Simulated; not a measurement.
# STM images of three layers of 1T-PtS₂

Constant-current images of three layers of 1T-PtS₂, simulated with r²SCAN-D4, 18 × 18 k-points in the plane, at a sample bias of −3 V and +3 V. Heights count from the topmost atom.

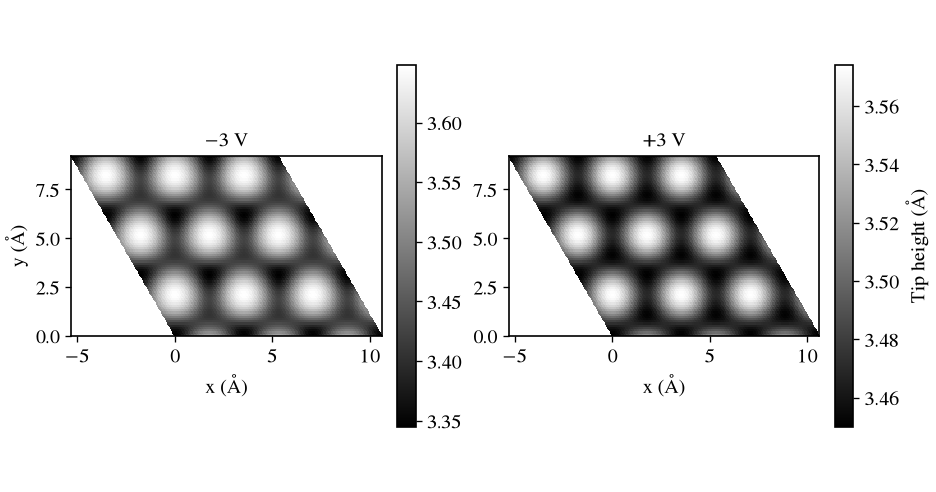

At −3 V, where electrons tunnel out of filled states of the sample, the tip stands highest over an S atom of the outermost layer, and its height varies by 0.30 Å. At +3 V, where electrons tunnel into empty states of the sample, the tip stands highest over an S atom of the outermost layer, and its height varies by 0.12 Å. Both polarities show the maximum at the same kind of site. The images rest on the density of states at the tip's centre (Tersoff–Hamann), without a real tip's shape or forces.

Cost of the run (SCF and DOS, r2SCAN-D4, PtS2, 9 atoms, k-mesh 18×18×1, cutoff 500 eV): 81 s of wall time on 4 threads of Arm Neoverse V1, shared host.
